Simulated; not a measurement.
# Y2HfF: the cost of one run

Computed with an electronic-structure code (DFT PBE, scalar-relativistic, plane waves, PAW, unless a step's input says otherwise).

## Step 1: The starting structure

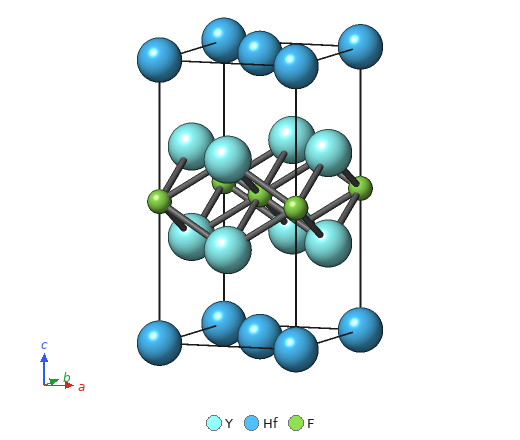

The starting structure, seen slightly off an axis (yttrium teal, hafnium blue, fluorine green). Atoms on the faces are drawn again on the opposite ones. The cell drawn here is the conventional one.

Coordinates:

```cif
data_structure
_symmetry_space_group_name_H-M 'P 1'
_symmetry_Int_Tables_number 1
_cell_length_a 3.3988
_cell_length_b 3.3988
_cell_length_c 8.4779
_cell_angle_alpha 90.000
_cell_angle_beta 90.000
_cell_angle_gamma 100.186
_cell_volume 96.39
loop_
_atom_site_label
_atom_site_type_symbol
_atom_site_fract_x
_atom_site_fract_y
_atom_site_fract_z
_atom_site_occupancy
Y1 Y 0.50000 0.50000 0.34032 1
Y2 Y 0.50000 0.50000 0.65968 1
Hf1 Hf 0.00000 0.00000 0.00000 1
F1 F 0.00000 0.00000 0.50000 1
```

A structure generator made this guess: random cell by space group and Wyckoff sites (Cmmm, No. 65). Its size is a rough estimate.

## Step 2: The guess as it stands, on a coarse mesh

File input.yaml:

```yaml
crystal:
  lattice:
    - [2.18046831, -2.60718071, 0.0]
    - [2.18046831, 2.60718071, 0.0]
    - [0.0, 0.0, 8.47787996]
  atoms:
    - { symbol: "Y", position: [0.5, 0.5, 0.34032343] }
    - { symbol: "Y", position: [0.5, 0.5, 0.65967657] }
    - { symbol: Hf, position: [0.0, 0.0, 0.0] }
    - { symbol: F, position: [0.0, 0.0, 0.5] }
basis:
  ecutwfc: 420
kpoints:
  mp_grid: { grid: [6, 6, 2] }
hamiltonian:
  xc: pbe
scf:
  occupations: { method: gaussian, width: 0.1 }
  lower_state_search: "off"
output:
  forces: true
  stress: true
  eigenvalues: true
```

On the command line:

```bash
> dft run input.yaml --threads 1 --pin off --max-ram 2560MiB --backend cpu --events-out ev --progress --plain --runs-dir out
```

What time and memory should one allow on 1 thread of AMD EPYC 9R45 (Zen 5), shared host?

About 1.3 s, with a peak of 0.45 GiB.
